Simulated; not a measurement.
# Tl₂Se: a phonon dispersion with imaginary modes

Tl₂Se (space group Fm3̄m, No. 225); a = 7.574 Å. The plot shows phonons computed with PBE from force constants that density-functional perturbation theory gave on 2 × 2 × 2 wavevectors (a plane-wave cutoff of 420 eV and 8 × 8 × 8 k-points), at the computed lattice constants.

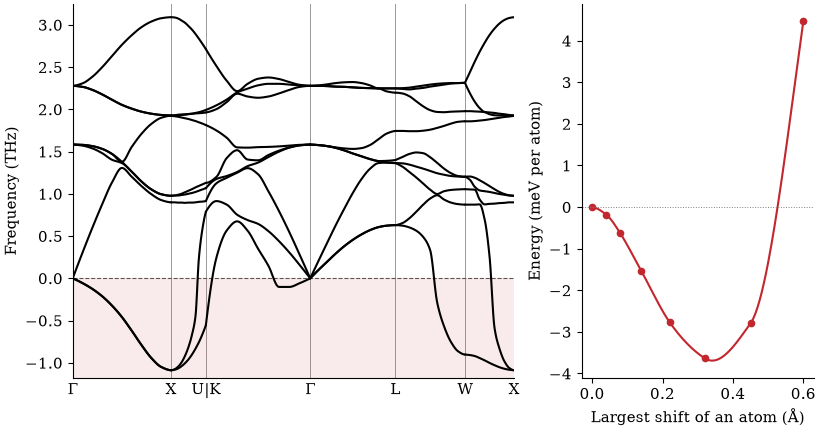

Imaginary frequencies are drawn below zero, as usual. Two branches dip below zero; the softest mode has 1.09i THz, at X. A static lattice of this kind isn't a minimum of the energy with PBE: displacing the atoms along the softest mode lowers it. In it Se has 80 % of the kinetic energy. The right-hand panel shows the energy as the atoms are moved along this pattern in the fixed cell: it falls to −3.6 meV per atom at a shift of about 0.32 Å and then rises again, one side of a double well. Interpolated over the whole Brillouin zone, roughly 7 % of the modes are imaginary. The long-range electric field of polar modes is left out; with it some of the branches near Γ would rise. Vibrations at finite temperature, which this calculation leaves out, can still hold such a structure together.

This is a hypothetical crystal: its structure was drawn up for calculations, not measured.

Cost of the run (DFPT phonons, PBE, Tl2Se, 3 atoms, k-mesh 8×8×8, cutoff 420 eV, q-mesh 2×2×2): 93 s of wall time on 4 threads of Arm Neoverse V2, shared host.
